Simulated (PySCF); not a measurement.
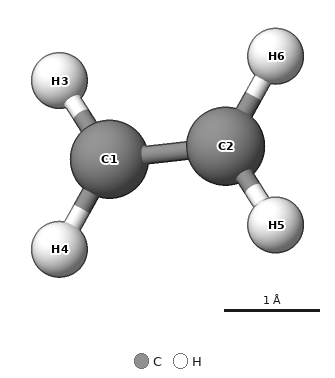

*The structure (ball-and-stick view, seen at a tilt; atoms are numbered from 1 in the order of the input).*

# Single-point calculation of C$_{2}$H$_{4}$

The run: single-point calculation of C$_{2}$H$_{4}$, SMILES C=C. Method and program: B3LYP/def2-TZVP, RKS (PySCF 2.14.0).

The geometry comes from this level: PBE0-D4/def2-TZVP.

The input (job.py):
```python
from pyscf import gto, dft

mol = gto.M(
    atom='''
C   -0.087440  -0.639940  -0.142820
C    0.087490   0.639940   0.142810
H    0.031980  -1.412740   0.608940
H   -0.357440  -0.969100  -1.140500
H   -0.032090   1.412740  -0.608910
H    0.357510   0.969090   1.140480
''',
    max_memory=1860,
    verbose=3,
    basis='def2-tzvp',
    spin=0,
)

ks = dft.RKS(mol, xc='b3lyp')
ks.conv_tol = 1e-10
ks.grids.level = 5
ks.kernel()
if not ks.converged:
    ks = ks.newton().run(ks.mo_coeff, ks.mo_occ)

e_final = ks.e_tot
print('E(%s) = %.9f' % ('B3LYP', e_final))
```

Hardware: 1 thread of Arm Neoverse V2, 24 GiB of memory available, shared host.

Launched with:
```bash
OMP_NUM_THREADS=1 python job.py
```

Log:
```
converged SCF energy = -78.6237473810664
E(B3LYP) = -78.623747381
```

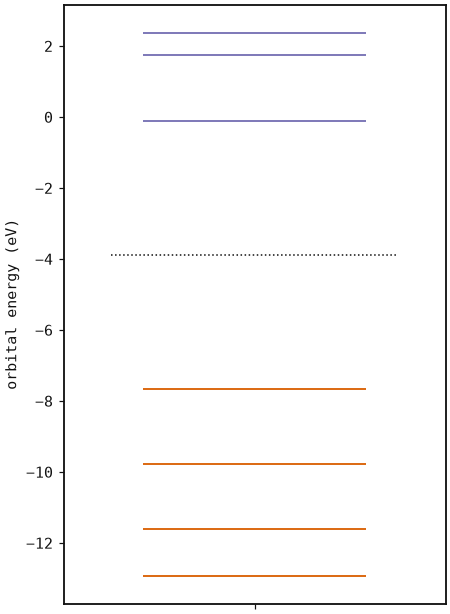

*Orbital energies near the frontier; the dotted line parts filled from empty levels, and levels within 0.02 eV of each other stand side by side.*

Highest filled −7.67 eV, lowest empty −0.13 eV, 7.54 eV apart.

Results in brief:

| quantity | value |
| --- | --- |
| outcome | converged |
| total energy | −78.623747 hartree |
| basis functions | 86 |
| HOMO | −7.67 eV |
| LUMO | −0.13 eV |
| dipole moment | 0.00 D |
| wall time | 6.6 s |
| peak memory | 0.41 GiB |
